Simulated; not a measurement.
# (CH2)4 chain with direct metal-carbon ends, between Au (111) faces with pyramids

Wanted: the relaxed junction, T(E), conductance and thermopower.

Program: an electronic-structure code. Level of theory: DFT PBE, plane waves, PAW; relaxation of a junction, electrodes held but for their tips, in the first sound run; inputs show where later runs differ. Results are calculated unless marked as measured.

### 1. Set-up

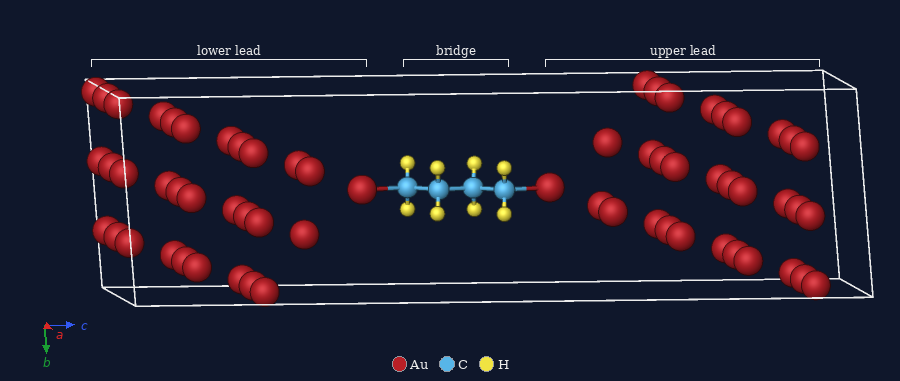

The cell as given, from the side, with the c axis across the page (gold red, carbon blue, hydrogen yellow).

The cell holds 74 atoms: 62 Au, 4 C and 8 H. Cell: a = 8.825 Å, b = 8.825 Å, c = 28.549 Å, α = 90.0°, β = 90.0°, γ = 60.0°. Electrodes: Au (111) 3x3 face with a four-atom pyramid; the apex atoms were set 7.269 Å apart; the free molecule is CCCC. Regions: lower lead, 31 atoms (31 Au); bridge, 12 atoms (4 C and 8 H); upper lead, 31 atoms (31 Au). The structure is stacked along c, and the current runs across the ab planes.

### 2. Relaxing the junction

The bridge and the electrodes' tips relax, while 54 atoms stay at the lead's spacing, so that the ends still repeat as a lead.

input.yaml

```yaml
crystal:
  lattice:
    - [8.8246926292, 0.0, 0.0]
    - [4.4123463146, 7.6424079975, 0.0]
    - [0.0, 0.0, 28.5485868349]
  atoms:
    - { symbol: Au, position: [0.722222222, 0.722222222, 0.0] }
    - { symbol: Au, position: [0.722222222, 0.055555556, 0.0] }
    - { symbol: Au, position: [0.722222222, 0.388888889, 0.0] }
    - { symbol: Au, position: [0.055555556, 0.722222222, 0.0] }
    - { symbol: Au, position: [0.055555556, 0.055555556, 0.0] }
    - { symbol: Au, position: [0.055555556, 0.388888889, 0.0] }
    - { symbol: Au, position: [0.388888889, 0.722222222, 0.0] }
    - { symbol: Au, position: [0.388888889, 0.055555556, 0.0] }
    - { symbol: Au, position: [0.388888889, 0.388888889, 0.0] }
    - { symbol: Au, position: [0.833333333, 0.833333333, 0.084129457] }
    - { symbol: Au, position: [0.833333333, 0.166666667, 0.084129457] }
    - { symbol: Au, position: [0.833333333, 0.5, 0.084129457] }
    - { symbol: Au, position: [0.166666667, 0.833333333, 0.084129457] }
    - { symbol: Au, position: [0.166666667, 0.166666667, 0.084129457] }
    - { symbol: Au, position: [0.166666667, 0.5, 0.084129457] }
    - { symbol: Au, position: [0.5, 0.833333333, 0.084129457] }
    - { symbol: Au, position: [0.5, 0.166666667, 0.084129457] }
    - { symbol: Au, position: [0.5, 0.5, 0.084129457] }
    - { symbol: Au, position: [0.944444444, 0.944444444, 0.168258915] }
    - { symbol: Au, position: [0.944444444, 0.277777778, 0.168258915] }
    - { symbol: Au, position: [0.944444444, 0.611111111, 0.168258915] }
    - { symbol: Au, position: [0.277777778, 0.944444444, 0.168258915] }
    - { symbol: Au, position: [0.277777778, 0.277777778, 0.168258915] }
    - { symbol: Au, position: [0.277777778, 0.611111111, 0.168258915] }
    - { symbol: Au, position: [0.611111111, 0.944444444, 0.168258915] }
    - { symbol: Au, position: [0.611111111, 0.277777778, 0.168258915] }
    - { symbol: Au, position: [0.611111111, 0.611111111, 0.168258915] }
    - { symbol: Au, position: [0.388888889, 0.388888889, 0.252388372] }
    - { symbol: Au, position: [0.722222222, 0.388888889, 0.252388372] }
    - { symbol: Au, position: [0.388888889, 0.722222222, 0.252388372] }
    - { symbol: Au, position: [0.5, 0.5, 0.330628768] }
    - { symbol: C, position: [0.40797694, 0.49999997, 0.39640154] }
    - { symbol: C, position: [0.532636239, 0.499999839, 0.433160426] }
    - { symbol: C, position: [0.467363687, 0.499999781, 0.482710107] }
    - { symbol: C, position: [0.592022931, 0.499999906, 0.519468977] }
    - { symbol: H, position: [0.394210184, 0.383889426, 0.399765113] }
    - { symbol: H, position: [0.278099554, 0.616110381, 0.399765191] }
    - { symbol: H, position: [0.662255912, 0.384543266, 0.42811812] }
    - { symbol: H, position: [0.546799572, 0.615456289, 0.428118137] }
    - { symbol: H, position: [0.453200577, 0.384543188, 0.4877524] }
    - { symbol: H, position: [0.337743923, 0.615456241, 0.487752407] }
    - { symbol: H, position: [0.721900332, 0.383889564, 0.51610535] }
    - { symbol: H, position: [0.60578979, 0.616110364, 0.516105319] }
    - { symbol: Au, position: [0.5, 0.5, 0.585241775] }
    - { symbol: Au, position: [0.611111111, 0.611111111, 0.66348217] }
    - { symbol: Au, position: [0.277777778, 0.611111111, 0.66348217] }
    - { symbol: Au, position: [0.611111111, 0.277777778, 0.66348217] }
    - { symbol: Au, position: [0.388888889, 0.388888889, 0.747611628] }
    - { symbol: Au, position: [0.388888889, 0.722222222, 0.747611628] }
    - { symbol: Au, position: [0.388888889, 0.055555556, 0.747611628] }
    - { symbol: Au, position: [0.722222222, 0.388888889, 0.747611628] }
    - { symbol: Au, position: [0.722222222, 0.722222222, 0.747611628] }
    - { symbol: Au, position: [0.722222222, 0.055555556, 0.747611628] }
    - { symbol: Au, position: [0.055555556, 0.388888889, 0.747611628] }
    - { symbol: Au, position: [0.055555556, 0.722222222, 0.747611628] }
    - { symbol: Au, position: [0.055555556, 0.055555556, 0.747611628] }
    - { symbol: Au, position: [0.5, 0.5, 0.831741085] }
    - { symbol: Au, position: [0.5, 0.833333333, 0.831741085] }
    - { symbol: Au, position: [0.5, 0.166666667, 0.831741085] }
    - { symbol: Au, position: [0.833333333, 0.5, 0.831741085] }
    - { symbol: Au, position: [0.833333333, 0.833333333, 0.831741085] }
    - { symbol: Au, position: [0.833333333, 0.166666667, 0.831741085] }
    - { symbol: Au, position: [0.166666667, 0.5, 0.831741085] }
    - { symbol: Au, position: [0.166666667, 0.833333333, 0.831741085] }
    - { symbol: Au, position: [0.166666667, 0.166666667, 0.831741085] }
    - { symbol: Au, position: [0.611111111, 0.611111111, 0.915870543] }
    - { symbol: Au, position: [0.611111111, 0.944444444, 0.915870543] }
    - { symbol: Au, position: [0.611111111, 0.277777778, 0.915870543] }
    - { symbol: Au, position: [0.944444444, 0.611111111, 0.915870543] }
    - { symbol: Au, position: [0.944444444, 0.944444444, 0.915870543] }
    - { symbol: Au, position: [0.944444444, 0.277777778, 0.915870543] }
    - { symbol: Au, position: [0.277777778, 0.611111111, 0.915870543] }
    - { symbol: Au, position: [0.277777778, 0.944444444, 0.915870543] }
    - { symbol: Au, position: [0.277777778, 0.277777778, 0.915870543] }
kpoints:
  mp_grid: { grid: [2, 2, 1] }
scf:
  occupations: { method: fermi_dirac, width: 0.1 }
hamiltonian:
  xc: pbe
relax:
  constraints:
    - { sites: [0, 1, 2, 3, 4, 5, 6, 7, 8, 9, 10, 11, 12, 13, 14, 15, 16, 17, 18, 19, 20, 21, 22, 23, 24, 25, 26, 47, 48, 49, 50, 51, 52, 53, 54, 55, 56, 57, 58, 59, 60, 61, 62, 63, 64, 65, 66, 67, 68, 69, 70, 71, 72, 73] }
  f_tol: 0.05
  max_steps: 35
```

Command:

```bash
$ dft run input.yaml --threads 16 --pin off --max-ram 32768MiB --backend cpu --events-out ev --progress --plain --runs-dir out
```

Numbers of over 12 decimals in the logs are rounded to 6 here.

Log:

```text
Warning: the atoms were moved onto the symmetric positions of the space group found under crystal.symmetry.tolerance 1.0e-5 (fractional; no operation is sought that the atoms, as they stand in a round, miss by more than twice it, and no atom is moved by as much as it), and the run uses the moved positions. Before a round's move an operation carried an atom to 4.77e-6 Å from where it should land, the largest such dist [...]
Engine: dft, x86_64-unknown-linux-gnu
Pseudopotentials: kind: paw
Pseudopotential: Au, paw, valence charge 19, recommended cutoff 420 eV (normal), Au.paw
Pseudopotential: C, paw, valence charge 4, recommended cutoff 420 eV (normal), C.paw
Pseudopotential: H, paw, valence charge 1, recommended cutoff 420 eV (normal), H.paw
Functional definition: PBE
  parameter kappa = 0.804
  parameter beta = 0.066725
  exchange = pbe_x(kappa = kappa, mu = beta*pi^2/3)
  correlation = pbe_c(beta = beta)
Crystal: 74 atoms, lattice volume = 1925.371 Å³
Basis set: ecut = 420 eV, 37541 PW (Γ), exchange–correlation on 120×120×384 points (8 copies of the dense FFT grid, shifted against one another)
Bands: 722, of which v1, the nominal top of the filled ones, is band 601 counted from 1 (600 counted from 0)
Symmetry: 2 space group operations
Space group: P-1 (ITA 2), of the structure as read, at distance tolerance 1.2e-4 Å
k-points: 4
Non-local potential: Au, projectors of the file, l = 0: 3, l = 1: 2, l = 2: 2, l = 3: 1
Non-local potential: C, projectors of the file, l = 0: 2, l = 1: 2, l = 2: 1
Non-local potential: H, projectors of the file, l = 0: 2, l = 1: 1
PAW form: soft (Blöchl's): semilocal exchange-correlation on the pseudo side does not see the compensation charge
PAW one-centre angular grid: Au, 590 points (default); XC on 64 Gauss nodes
PAW one-centre angular grid: C, 110 points (default); XC on 64 Gauss nodes
PAW one-centre angular grid: H, 110 points (default); XC on 64 Gauss nodes
Initial density: superposition of atomic densities (neutral atoms: chi_scale 0, normalization atom), corrected by the library's trained network
Initial wavefunctions: pseudopotential atomic-orbital guess
Functional: x = pbe(κ = 0.804, μ = 0.219515), c = pbe(β = 0.066725)
SCF iter   1: F=—  HF=-816378.628226 eV  |F-HF|=—  |Δ(HF+E_count)|=         —  Δρ=3.65e-3  dr2=7.05e0  ethr=1.77e-3  ⟨swp⟩=6.0  Hψ=10837  notcnv=0  defer=159
preconditioner: auto → LDOS  [metal: Δε(μ)=0.036 eV  Ē_g=8.891 eV  σ=0.100 eV  W_gap=0.09  n_scr=526 (ndim 8)  ℏωp=22.5 eV  f_vac=0.349  D(μ)=34.72/eV (n_scr^D=214)  β→1.0]
SCF iter   2: F=—  HF=-816378.462670 eV  |F-HF|=—  |Δ(HF+E_count)|=   1.66e-1  Δρ=2.26e-3  dr2=1.85e-1  ethr=5.87e-4  ⟨swp⟩=2.0  Hψ=3409  notcnv=0  defer=341
SCF iter   3: F=—  HF=-816378.438386 eV  |F-HF|=—  |Δ(HF+E_count)|=   2.43e-2  Δρ=1.18e-3  dr2=4.55e-2  ethr=1.54e-5  ⟨swp⟩=2.0  Hψ=4782  notcnv=0  defer=336
SCF iter   4: F=—  HF=-816378.432738 eV  |F-HF|=—  |Δ(HF+E_count)|=   5.65e-3  Δρ=1.92e-4  dr2=2.37e-3  ethr=3.79e-6  ⟨swp⟩=2.0  Hψ=4054  notcnv=0  defer=336
SCF iter   5: F=—  HF=-816378.432567 eV  |F-HF|=—  |Δ(HF+E_count)|=   1.72e-4  Δρ=7.97e-5  dr2=4.29e-4  ethr=1.97e-7  ⟨swp⟩=2.2  Hψ=4124  notcnv=0  defer=336
SCF iter   6: F=-816378.432472 eV  HF=-816378.432500 eV  |F-HF|=2.87e-5  |Δ(HF+E_count)|=   6.64e-5  Δρ=2.25e-5  dr2=3.57e-5  ethr=5.20e-9  ⟨swp⟩=3.0  Hψ=10539  notcnv=0
SCF 1 converged in 6 iterations: F = -816378.432472 eV  dr2 = 3.57e-5
  greatest PAW one-centre occupation: 1.000 electrons in one spin orbital (limit 2), on the Au atom at site 51 (counted from 0), in its partial waves of l = 0
relax step   1: F+E_penalty+E_count = -816378.43247174 eV  Δ(F+E_penalty+E_count) = +0.000e0 eV  max|allowed force component| = 9.426e-1 eV/Å  Δτ_max = 0.0000 Å  (6 SCF iters, dr2 threshold 6.25e-5 eV, accepted)
Initial density: handed on by an earlier stage of this run
Initial wavefunctions: those handed on with the density
iter 1 solved again at ethr=7.02e-5 eV; its pass at ethr=3.10e-3 eV (dr2=8.44e-1 eV) is discarded
SCF iter   1: F=—  HF=-816379.123030 eV  |F-HF|=—  |Δ(HF+E_count)|=         —  Δρ=5.63e-3  dr2=6.48e-1  ethr=7.02e-5  ⟨swp⟩=2.0  Hψ=10508  notcnv=0  defer=345
preconditioner: auto → LDOS  [metal: Δε(μ)=0.043 eV  Ē_g=9.035 eV  σ=0.100 eV  W_gap=0.11  n_scr=526 (ndim 8)  ℏωp=22.5 eV  f_vac=0.354  D(μ)=29.87/eV (n_scr^D=164)  β→1.0]
SCF iter   2: F=—  HF=-816379.098907 eV  |F-HF|=—  |Δ(HF+E_count)|=   2.41e-2  Δρ=3.46e-3  dr2=4.27e-1  ethr=5.39e-5  ⟨swp⟩=2.8  Hψ=4857  notcnv=0  defer=345
SCF iter   3: F=—  HF=-816378.998651 eV  |F-HF|=—  |Δ(HF+E_count)|=   1.00e-1  Δρ=7.98e-4  dr2=2.68e-2  ethr=3.55e-5  ⟨swp⟩=2.0  Hψ=4855  notcnv=0  defer=345
SCF iter   4: F=—  HF=-816378.997291 eV  |F-HF|=—  |Δ(HF+E_count)|=   1.36e-3  Δρ=1.97e-4  dr2=1.56e-3  ethr=2.23e-6  ⟨swp⟩=2.2  Hψ=4461  notcnv=0  defer=345
SCF iter   5: F=—  HF=-816378.997039 eV  |F-HF|=—  |Δ(HF+E_count)|=   2.52e-4  Δρ=4.83e-5  dr2=1.45e-4  ethr=1.29e-7  ⟨swp⟩=2.8  Hψ=5244  notcnv=0  defer=345
SCF iter   6: F=-816378.997017 eV  HF=-816378.997028 eV  |F-HF|=1.05e-5  |Δ(HF+E_count)|=   1.09e-5  Δρ=1.54e-5  dr2=1.38e-5  ethr=4.62e-9  ⟨swp⟩=2.8  Hψ=9779  notcnv=0
SCF 2 converged in 6 iterations: F = -816378.997017 eV  dr2 = 1.38e-5
relax step   2: F+E_penalty+E_count = -816378.99701718 eV  Δ(F+E_penalty+E_count) = -5.645e-1 eV  max|allowed force component| = 4.167e-1 eV/Å  Δτ_max = 0.1956 Å  (6 SCF iters, dr2 threshold 5.55e-5 eV, accepted)
SCF iter   1: F=—  HF=-816379.065293 eV  |F-HF|=—  |Δ(HF+E_count)|=         —  Δρ=2.88e-3  dr2=9.30e-2  ethr=6.71e-5  ⟨swp⟩=4.8  Hψ=6526  notcnv=0  defer=345
preconditioner: auto → LDOS  [metal: Δε(μ)=0.041 eV  Ē_g=9.054 eV  σ=0.100 eV  W_gap=0.10  n_scr=526 (ndim 8)  ℏωp=22.5 eV  f_vac=0.354  D(μ)=30.99/eV (n_scr^D=176)  β→1.0]
SCF iter   2: F=—  HF=-816379.054931 eV  |F-HF|=—  |Δ(HF+E_count)|=   1.04e-2  Δρ=1.18e-3  dr2=3.90e-2  ethr=7.73e-6  ⟨swp⟩=3.0  Hψ=5707  notcnv=0  defer=345
SCF iter   3: F=—  HF=-816379.044260 eV  |F-HF|=—  |Δ(HF+E_count)|=   1.07e-2  Δρ=3.59e-4  dr2=4.49e-3  ethr=3.25e-6  ⟨swp⟩=3.0  Hψ=4289  notcnv=0  defer=345
SCF iter   4: F=—  HF=-816379.047168 eV  |F-HF|=—  |Δ(HF+E_count)|=   2.91e-3  Δρ=7.23e-5  dr2=1.24e-4  ethr=3.74e-7  ⟨swp⟩=2.0  Hψ=4105  notcnv=0  defer=345
SCF iter   5: F=—  HF=-816379.047149 eV  |F-HF|=—  |Δ(HF+E_count)|=   1.86e-5  Δρ=2.07e-5  dr2=1.79e-5  ethr=1.03e-8  ⟨swp⟩=3.0  Hψ=5280  notcnv=0  defer=345
SCF iter   6: F=-816379.047146 eV  HF=-816379.047148 eV  |F-HF|=1.20e-6  |Δ(HF+E_count)|=   1.66e-6  Δρ=5.72e-6  dr2=1.66e-6  ethr=9.03e-10  ⟨swp⟩=4.0  Hψ=8886  notcnv=0
SCF 3 converged in 6 iterations: F = -816379.047146 eV  dr2 = 1.66e-6
[...]
E_hartree    = 711262.133388
  E_xc         = -14361.665574
  E_vxc        = -17339.569279  (∫ρ·V_xc dr)
  E_paw        = -602226.076700  (= ΣΔE_a)
  E_vpaw       = -22466.099639  (= ΣTr[D̂ρ^β])
  E_aug_tail   = 0.075762  (compensation charges beyond the density's cutoff)
  E_ewald      = 497313.554321
  E_smearing   = -0.990037  (= −TS)
  E_closure    = 0.000000  (closes the sum)
  Σ components = -816379.051762   (vs F -816379.051762, Δ=0.00e0)
--- Forces (eV/Å), atoms counted from 1 ---
  atom   1  Au     0.02510907     0.01359488     0.00513291
  atom   2  Au     0.00182474    -0.02750445     0.01017891
  atom   3  Au     0.02411434    -0.01866469     0.03896229
  atom   4  Au    -0.02251092     0.01437324     0.01624452
  atom   5  Au     0.00863171     0.00721744     0.02312793
  atom   6  Au    -0.00339685    -0.01303891     0.01783524
  atom   7  Au    -0.00723359     0.02813772     0.04146881
  atom   8  Au    -0.01248395     0.00570381     0.01093606
  atom   9  Au    -0.02456305    -0.01080746     0.04244725
  atom  10  Au    -0.00968000    -0.00052330    -0.11073932
  atom  11  Au    -0.05142251     0.04129986    -0.15066476
  atom  12  Au    -0.05892339     0.03010066    -0.14923904
  atom  13  Au     0.01111781    -0.06243270    -0.16485919
  atom  14  Au     0.01674719    -0.00073710     0.06352555
  atom  15  Au     0.05346291     0.02248535    -0.17576126
  atom  16  Au     0.00154679    -0.05971953    -0.16422125
  atom  17  Au     0.04653464     0.02827423    -0.17558709
  atom  18  Au     0.00338463     0.00009295    -0.27693993
  atom  19  Au    -0.05302933    -0.02964296     0.02010604
  atom  20  Au     0.12870223    -0.08470028     0.33739697
  atom  21  Au    -0.00002676     0.06903698     0.01951187
  atom  22  Au    -0.01632880     0.19805189     0.31899070
  atom  23  Au    -0.21452827    -0.11594214     0.28433347
  atom  24  Au    -0.51215903     0.32298223    -0.13175911
  atom  25  Au     0.06551432    -0.03731471     0.01933143
  atom  26  Au     0.04441313    -0.59227835    -0.12675389
  atom  27  Au     0.51881178     0.26717567    -0.12746795
  atom  28  Au     0.00023658     0.00072226    -0.00019830
  atom  29  Au    -0.00042771    -0.00055460    -0.00055513
  atom  30  Au    -0.00099242    -0.00049849     0.00056694
  atom  31  Au     0.00398182     0.00161547    -0.00840297
  atom  32  C      0.01785678     0.00094627     0.02530642
  atom  33  C      0.00905567    -0.00187807     0.02933107
  atom  34  C     -0.00905567     0.00187807    -0.02933107
  atom  35  C     -0.01785678    -0.00094627    -0.02530642
  atom  36  H     -0.01015630    -0.00912535    -0.00620852
  atom  37  H     -0.01518092     0.00676591    -0.00692888
  atom  38  H      0.00392476     0.00021105    -0.00785278
  atom  39  H      0.00008846     0.00085344    -0.00889539
  atom  40  H     -0.00008846    -0.00085344     0.00889539
[...]
atom  63  Au     0.05892339    -0.03010066     0.14923904
  atom  64  Au     0.05142251    -0.04129986     0.15066476
  atom  65  Au     0.00968000     0.00052330     0.11073932
  atom  66  Au     0.02456305     0.01080746    -0.04244725
  atom  67  Au     0.01248395    -0.00570381    -0.01093606
  atom  68  Au     0.00723359    -0.02813772    -0.04146881
  atom  69  Au     0.00339685     0.01303891    -0.01783524
  atom  70  Au    -0.00863171    -0.00721744    -0.02312793
  atom  71  Au     0.02251092    -0.01437324    -0.01624452
  atom  72  Au    -0.02411434     0.01866469    -0.03896229
  atom  73  Au    -0.00182474     0.02750445    -0.01017891
  atom  74  Au    -0.02510907    -0.01359488    -0.00513291
  max |Σ_I F_I| component: 1.18e-16 eV/Å
--- Relaxed structure (6 steps of the walk, 6 accepted, 0 SCFs on fresh bases) ---
  F+E_penalty+E_count = -816379.05176229 eV   max|allowed force component| = 2.933e-2 eV/Å
  atoms:
    - { symbol: Au, position: [0.722222, 0.722222, -2.4729729826422635e-9] }
    - { symbol: Au, position: [0.722222, 0.055556, -2.4729729826422635e-9] }
    - { symbol: Au, position: [0.722222, 0.388888889, -2.4729729826422635e-9] }
    - { symbol: Au, position: [0.055556, 0.722222, -2.4729729826422635e-9] }
    - { symbol: Au, position: [0.055556, 0.055556, -2.4729729826422635e-9] }
    - { symbol: Au, position: [0.055556, 0.388888889, -2.4729729826422635e-9] }
    - { symbol: Au, position: [0.388889, 0.722222, -2.4729729826422635e-9] }
    - { symbol: Au, position: [0.388888889, 0.055556, -2.4729729826422635e-9] }
    - { symbol: Au, position: [0.388889, 0.388888889, -2.4729729826422635e-9] }
    - { symbol: Au, position: [0.833333, 0.833333, 0.084129] }
    - { symbol: Au, position: [0.833333, 0.166666667, 0.084129] }
    - { symbol: Au, position: [0.833333, 0.5, 0.084129] }
    - { symbol: Au, position: [0.166666667, 0.833333, 0.084129] }
    - { symbol: Au, position: [0.166667, 0.166666667, 0.084129] }
    - { symbol: Au, position: [0.166667, 0.5, 0.084129] }
    - { symbol: Au, position: [0.500000, 0.833333, 0.084129] }
    - { symbol: Au, position: [0.500000, 0.166666667, 0.084129] }
    - { symbol: Au, position: [0.5, 0.5, 0.084129] }
    - { symbol: Au, position: [0.944444, 0.944444, 0.168259] }
    - { symbol: Au, position: [0.944444, 0.277778, 0.168259] }
    - { symbol: Au, position: [0.944444, 0.611111111, 0.168259] }
    - { symbol: Au, position: [0.277778, 0.944444, 0.168259] }
    - { symbol: Au, position: [0.277778, 0.277778, 0.168259] }
    - { symbol: Au, position: [0.277778, 0.611111111, 0.168259] }
    - { symbol: Au, position: [0.611111111, 0.944444, 0.168259] }
    - { symbol: Au, position: [0.611111111, 0.277778, 0.168259] }
    - { symbol: Au, position: [0.611111, 0.611111111, 0.168259] }
    - { symbol: Au, position: [0.388829, 0.387715, 0.245898] }
    - { symbol: Au, position: [0.715468, 0.393101, 0.247289] }
    - { symbol: Au, position: [0.392188, 0.719476, 0.246531] }
    - { symbol: Au, position: [0.487430, 0.500077, 0.324481] }
    - { symbol: C, position: [0.416191, 0.498101, 0.394765] }
    - { symbol: C, position: [0.535885, 0.500650, 0.432833] }
    - { symbol: C, position: [0.464115, 0.499350, 0.483038] }
    - { symbol: C, position: [0.583809, 0.501899, 0.521106] }
    - { symbol: H, position: [0.404757, 0.379733, 0.396832] }
    - { symbol: H, position: [0.284197, 0.613411, 0.396797] }
    - { symbol: H, position: [0.668184, 0.386475, 0.429773] }
    - { symbol: H, position: [0.549376, 0.617588, 0.429747] }
    - { symbol: H, position: [0.450624, 0.382412, 0.486123] }
    - { symbol: H, position: [0.331816, 0.613525, 0.486098] }
    - { symbol: H, position: [0.715803, 0.386589, 0.519073] }
    - { symbol: H, position: [0.595243, 0.620267, 0.519039] }
    - { symbol: Au, position: [0.512570, 0.499923, 0.591390] }
    - { symbol: Au, position: [0.611171, 0.612285, 0.669972] }
    - { symbol: Au, position: [0.284532, 0.606899, 0.668582] }
    - { symbol: Au, position: [0.607812, 0.280524, 0.669339] }
    - { symbol: Au, position: [0.388889, 0.388888889, 0.747612] }
    - { symbol: Au, position: [0.388889, 0.722222, 0.747612] }
    - { symbol: Au, position: [0.388888889, 0.055556, 0.747612] }
    - { symbol: Au, position: [0.722222, 0.388888889, 0.747612] }
    - { symbol: Au, position: [0.722222, 0.722222, 0.747612] }
[...]
- { symbol: Au, position: [0.166667, 0.5, 0.831741] }
    - { symbol: Au, position: [0.166666667, 0.833333, 0.831741] }
    - { symbol: Au, position: [0.166667, 0.166666667, 0.831741] }
    - { symbol: Au, position: [0.611111, 0.611111111, 0.915871] }
    - { symbol: Au, position: [0.611111111, 0.944444, 0.915871] }
    - { symbol: Au, position: [0.611111111, 0.277778, 0.915871] }
    - { symbol: Au, position: [0.944444, 0.611111111, 0.915871] }
    - { symbol: Au, position: [0.944444, 0.944444, 0.915871] }
    - { symbol: Au, position: [0.944444, 0.277778, 0.915871] }
    - { symbol: Au, position: [0.277778, 0.611111111, 0.915871] }
    - { symbol: Au, position: [0.277778, 0.944444, 0.915871] }
    - { symbol: Au, position: [0.277778, 0.277778, 0.915871] }
[key lines of the parts left out:]
SCF converged after 4 iterations
Free energy (F): -816379.051762 eV
Fermi energy:    9.332468 eV
```

It took 79 s on 16 threads of Intel Xeon 6975P-C (Granite Rapids), shared host; peak memory 18 GiB; 19 min of CPU time.

(Continued in part 2 of 3.)

[Logs are printed without paths, hosts, clocks, repeated set-up lines and the standing remarks that a program may print on its own settings, such as how far it seeks lower states.]

[Hosts, paths, dates, database ids (printed as entryN), source tags and the programs' standing remarks are cut or masked in the printed files.]
